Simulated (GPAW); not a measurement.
## Excited-state calculation of AlH3Cl (charge −1)

The run: excited-state calculation of AlH3Cl, charge −1, SMILES [AlH3-][Cl]. Method and program: RT-TDDFT (BLYP)/dzp, scalar-relativistic datasets (GPAW 26.7.0).

The geometry comes from this level: GFN2-xTB. Figures and captions count atoms from 1; the log counts them from 0 in places.

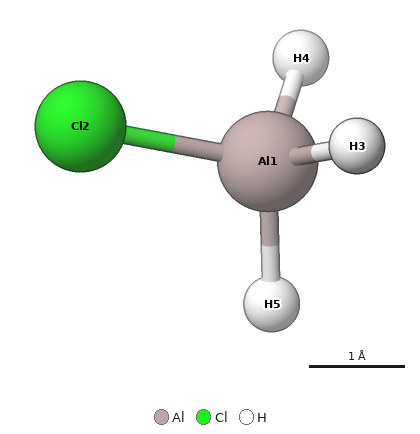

**Figure 1.** The input geometry (ball-and-stick view, seen at a tilt; atoms are numbered from 1 in the order of the input). Sticks mark near contacts. Bond lengths as drawn: Al–Cl 2.10 Å and Al–H 1.61 Å.

## Summary

```csv
quantity,value
outcome,converged
energy relative to the program's reference atoms,−15.4182 eV
basis functions,41
HOMO,−0.59 eV
LUMO,5.59 eV
hardware,"1 thread of Intel Xeon @ 2.50GHz (Skylake/Cascade Lake), 12 GiB of memory available, shared host"
wall time,3.9 min
peak memory,0.26 GiB
```

## Remarks

Further notes kept with the run: datasets made with stock radii, not tested. On so coarse a grid the energy depends on the position of the molecule, which gives spurious forces.

## The input (calc.py)
```python
import numpy as np
from ase.io import read
from gpaw import GPAW, setup_paths
from gpaw.atom.configurations import parameters
from gpaw.atom.generator import Generator
from gpaw.lcaotddft import LCAOTDDFT
from gpaw.lcaotddft.dipolemomentwriter import DipoleMomentWriter
from gpaw.tddft.spectrum import photoabsorption_spectrum

molecule = read('mol.xyz')
molecule.center(vacuum=4.5)

for symbol in ['Al', 'Cl', 'H']:
    Generator(symbol, xcname='BLYP', scalarrel=True, nofiles=True, txt=None).run(**parameters[symbol])
setup_paths.insert(0, '.')

calculator = GPAW(mode='lcao',
                  convergence={'density': 1e-08},
                  legacy_gpaw=True,
                  maxiter=200,
                  basis='dzp',
                  h=0.3,
                  xc='BLYP',
                  symmetry='off',
                  charge=-1,
                  txt='-')
molecule.calc = calculator
molecule.get_potential_energy()
calculator.write('gs.gpw', mode='all')

td = LCAOTDDFT('gs.gpw', txt='td.txt')
DipoleMomentWriter(td, 'dm.dat')
td.absorption_kick([0.0, 0.0, 1e-05])
td.propagate(20, 250)
photoabsorption_spectrum('dm.dat', 'spec.dat', width=0.5, e_max=15, delta_e=0.1)
spec = np.loadtxt('spec.dat')
w, strength = spec[:, 0], spec[:, 3]
for i in range(1, len(w) - 1):
    if strength[i] > max(strength[i - 1], strength[i + 1], 0.02 * strength.max()):
        print(f'peak at {w[i]:6.2f} eV, S = {strength[i]:.4f} / eV')
```

## File mol.xyz
```
5

Al     0.109160    -0.000440    -0.082500
Cl    -1.562720    -0.002110     1.184250
H      0.226090     1.478490    -0.704190
H     -0.160190    -1.106410    -1.218300
H      1.387660    -0.369540     0.820730
```

Run as:
```bash
python calc.py
```

## What the program printed
```
___ ___ ___ _ _ _
 |   |   |_  | | | |
 | | | | | . | | | |
 |__ |  _|___|_____|  26.7.0
 |___|_|

units:  Angstrom and eV
cores:  1
OpenMP: False

Versions:
  Python: 3.12.14
  ASE:    3.29.0
  Numpy:  2.5.5
  Scipy:  1.18.1
  Libxc:  7.0.0

        _gpaw.cpython-312-x86_64-linux-gnu.so

Input parameters:
  basis: dzp
  charge: -1
  convergence: {density: 1e-08}
  h: 0.3
  maxiter: 200
  mode: lcao
  symmetry: off
  xc: BLYP

System changes: positions, numbers, cell, pbc, initial_charges, initial_magmoms

Initialize ...

species:
  Al:
    name:    Aluminium
    Z:       13.0
    valence: 3
    core:    10
    charge:  0.0  # [|e|]
    file:    Al.BLYP
    compensation charges:
      type: gauss
      rc: 0.34  # [Å]
      lmax: 2
    cutoffs:
      filter: 1.91  # [Å]
      core: 2.36  # [Å]
    projectors
    | kind |    occ | energy [eV] | rcut [Å] |
    |------|--------|-------------|----------|
    |   3s |  2.000 |      -7.631 |    1.085 |
    |   3p |  1.000 |      -2.564 |    1.085 |
    |    s |        |      19.581 |    1.085 |
    |    p |        |      24.648 |    1.085 |
    |    d |        |       0.000 |    1.085 |

    LCAO basis set for Al:
      Name: dzp
      File: Al.dzp.basis.gz
      Number of radial functions: 5
      Number of spherical harmonics: 13
        l=0, rc=7.8750 Bohr: 3s-sz confined orbital
        l=1, rc=10.4219 Bohr: 3p-sz confined orbital
        l=0, rc=4.6094 Bohr: 3s-dz split-valence wave
        l=1, rc=6.2812 Bohr: 3p-dz split-valence wave
        l=2, rc=10.4219 Bohr: d-type Gaussian polarization
      Number of RI-basis functions 0

  Cl:
    name:    Chlorine
    Z:       17.0
    valence: 7
    core:    10
    charge:  0.0  # [|e|]
    file:    Cl.BLYP
    compensation charges:
      type: gauss
      rc: 0.25  # [Å]
      lmax: 2
    cutoffs:
      filter: 1.40  # [Å]
      core: 1.49  # [Å]
    projectors
    | kind |    occ | energy [eV] | rcut [Å] |
    |------|--------|-------------|----------|
    |   3s |  2.000 |     -20.540 |    0.794 |
    |   3p |  5.000 |      -8.459 |    0.794 |
    |    s |        |       6.672 |    0.794 |
    |    p |        |      18.752 |    0.794 |
    |    d |        |       0.000 |    0.794 |

    LCAO basis set for Cl:
      Name: dzp
      File: Cl.dzp.basis.gz
      Number of radial functions: 5
      Number of spherical harmonics: 13
        l=0, rc=5.1719 Bohr: 3s-sz confined orbital
        l=1, rc=6.2656 Bohr: 3p-sz confined orbital
        l=0, rc=2.8281 Bohr: 3s-dz split-valence wave
        l=1, rc=3.5156 Bohr: 3p-dz split-valence wave
        l=2, rc=6.2656 Bohr: d-type Gaussian polarization
      Number of RI-basis functions 0

  H:
    name:    Hydrogen
    Z:       1.0
    valence: 1
    core:    0
    charge:  0.0  # [|e|]
    file:    H.BLYP
    compensation charges:
      type: gauss
      rc: 0.15  # [Å]
      lmax: 2
    cutoffs:
      filter: 0.85  # [Å]
      core: 0.53  # [Å]
    projectors
    | kind |    occ | energy [eV] | rcut [Å] |
    |------|--------|-------------|----------|
    |   1s |  1.000 |      -6.535 |    0.476 |
    |    s |        |      20.676 |    0.476 |
    |    p |        |       0.000 |    0.476 |

    LCAO basis set for H:
      Name: dzp
      File: H.dzp.basis.gz
      Number of radial functions: 3
      Number of spherical harmonics: 5
        l=0, rc=6.4219 Bohr: 1s-sz confined orbital
        l=0, rc=3.6094 Bohr: 1s-dz split-valence wave
        l=1, rc=6.4219 Bohr: p-type Gaussian polarization
      Number of RI-basis functions 0

Reference energy: -19205.596162  # eV

Spin-paired calculation

Convergence criteria:
 Maximum [total energy] change in last 3 cyles: 0.0005 eV / valence electron
 Maximum integral of absolute [dens]ity change: 1e-08 electrons / valence electron
 Maximum integral of absolute [eigenst]ate change: 4e-08 eV^2 / valence electron
 Maximum number of scf [iter]ations: 200
 (Square brackets indicate name in SCF output, whereas a 'c' in
 the SCF output indicates the quantity has converged.)

Symmetries present (total): 1

  ( 1  0  0)
  ( 0  1  0)
  ( 0  0  1)

1 k-point (Gamma)
1 k-point in the irreducible part of the Brillouin zone
       k-points in crystal coordinates                weights
   0:     0.00000000    0.00000000    0.00000000          1/1

Wave functions: LCAO
  Diagonalizer: Serial LAPACK
  Atomic Correction: dense with blas
  Data-type: float

Occupation numbers: # Zero width

Eigensolver
   LCAO using direct dense diagonalizer

Densities:
  Coarse grid: 40*40*40 grid
  Fine grid: 80*80*80 grid
  Total Charge: -1.000000

Density mixing:
  Method: separate
  Backend: msr1
  Linear mixing parameter: 0.05
  old densities: 10
  Width of damping distribution: 1.1
  Damping of long wavelength oscillations: 1  # (no daming)

Hamiltonian:
  XC and Coulomb potentials evaluated on a 80*80*80 grid
  Using the BLYP Exchange-Correlation functional
  Interpolation: tri-quintic (5. degree polynomial)
  Poisson solver: FastPoissonSolver using
    Stencil: 6*3+1=19 point O(h^6) finite-difference Laplacian
    FFT axes: []
    FST axes: [np.int64(0), np.int64(1), np.int64(2)]

XC parameters: BLYP with 2 nearest neighbor stencil

Memory estimate:
  Process memory now: 172.09 MiB
  Calculator: 34.02 MiB
    Density: 22.83 MiB
      Arrays: 12.19 MiB
      Localized functions: 1.59 MiB
      Mixer: 9.05 MiB
    Hamiltonian: 8.09 MiB
      Arrays: 7.98 MiB
      XC: 0.00 MiB
      Poisson: 0.00 MiB
      vbar: 0.12 MiB
    Wavefunctions: 3.10 MiB
      C [qnM]: 0.00 MiB
      S, T [2 x qmm]: 0.03 MiB
      P [aqMi]: 0.00 MiB
      BasisFunctions: 3.06 MiB
      Eigensolver: 0.00 MiB

Total number of cores used: 1

Number of atoms: 5
Number of atomic orbitals: 41
Number of bands in calculation: 11
Number of valence electrons: 14
Bands to converge: occupied

... initialized

Initializing position-dependent things.

Density initialized from atomic densities
        .----------------------------.
       /|                            |
      / |                            |
     /  |                            |
    /   |                            |
   /    |                            |
  /     |                            |
 *      |                            |
 |      |                            |
 |      |      Cl                    |
 |      |             H              |
 |      |          AlH               |
 |      |                            |
 |      |         H                  |
 |      .----------------------------.
 |     /                            /
 |    /                            /
 |   /                            /
 |  /                            /
 | /                            /
 |/                            /
 *----------------------------*

Atomic positions and initial magnetic moments

Positions:
   0 Al     6.171880    5.605970    5.635800    ( 0.0000,  0.0000,  0.0000)
   1 Cl     4.500000    5.604300    6.902550    ( 0.0000,  0.0000,  0.0000)
   2 H      6.288810    7.084900    5.014110    ( 0.0000,  0.0000,  0.0000)
   3 H      5.902530    4.500000    4.500000    ( 0.0000,  0.0000,  0.0000)
   4 H      7.450380    5.236870    6.539030    ( 0.0000,  0.0000,  0.0000)

Unit cell:
           periodic     x           y           z      points  spacing
  1. axis:    no    11.950380    0.000000    0.000000    40     0.2988
  2. axis:    no     0.000000   11.584900    0.000000    40     0.2896
  3. axis:    no     0.000000    0.000000   11.402550    40     0.2851

  Lengths:  11.950380  11.584900  11.402550
  Angles:   90.000000  90.000000  90.000000

Effective grid spacing dv^(1/3) = 0.2911

iter:   1 00:00:01   -15.895398        c
iter:   2 00:00:02   -15.815780        c -0.84
iter:   3 00:00:02   -15.417967        c -0.87
iter:   4 00:00:03   -15.417639        c -1.72
iter:   5 00:00:03   -15.418246c       c -2.03
iter:   6 00:00:04   -15.418157c       c -2.77
iter:   7 00:00:05   -15.418155c       c -3.47
iter:   8 00:00:05   -15.418155c       c -3.77
iter:   9 00:00:06   -15.418155c       c -4.56
iter:  10 00:00:07   -15.418155c       c -5.22
iter:  11 00:00:07   -15.418155c       c -5.69
iter:  12 00:00:08   -15.418155c       c -6.08
iter:  13 00:00:08   -15.418155c       c -7.10
iter:  14 00:00:09   -15.418155c       c -7.55
iter:  15 00:00:09   -15.418155c       c -8.25c

Converged after 15 iterations.

Dipole moment: (-5.839921, -5.603829, -5.888425) |e|*Ang

Energy contributions relative to reference atoms: (reference = -19205.596162)

Kinetic:        +26.193772
Potential:      -19.731557
External:        +0.000000
XC:             -22.365517
Entropy (-ST):   +0.000000
Local:           +0.485147
SIC:             +0.000000
--------------------------
Free energy:    -15.418155
Extrapolated:   -15.418155

 Band  Eigenvalues  Occupancy
    0    -13.84992    2.00000
    1     -4.53028    2.00000
    2     -2.16591    2.00000
    3     -2.02633    2.00000
    4     -2.02360    2.00000
    5     -0.59964    2.00000
    6     -0.59338    2.00000
    7      5.59487    0.00000
    8      7.05101    0.00000
    9      7.06519    0.00000
   10      8.15461    0.00000

Fermi level: 2.50074

Gap: 6.188 eV
Transition (v -> c):
  (s=0, k=0, n=6, [0.00, 0.00, 0.00]) -> (s=0, k=0, n=7, [0.00, 0.00, 0.00])
No difference between direct/indirect transitions
Writing to gs.gpw (mode='all')

Calculating photoabsorption spectrum from file "dm.dat"
Sinc contamination 0.0007369116488586677
Sinc contamination 0.00073691
Calculated photoabsorption spectrum saved to file "spec.dat"
peak at  10.50 eV, S = 1.1660 / eV
peak at  13.40 eV, S = 0.3963 / eV
```

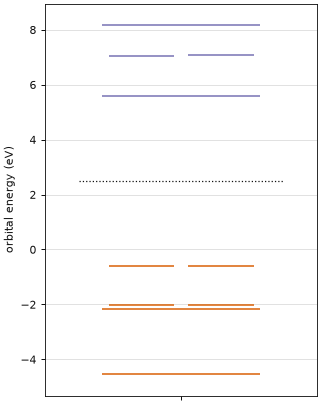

**Figure 2.** Orbital energies near the frontier; the dotted line parts filled from empty levels, and levels within 0.02 eV of each other stand side by side. Highest filled −0.59 eV, lowest empty 5.59 eV, 6.18 eV apart.
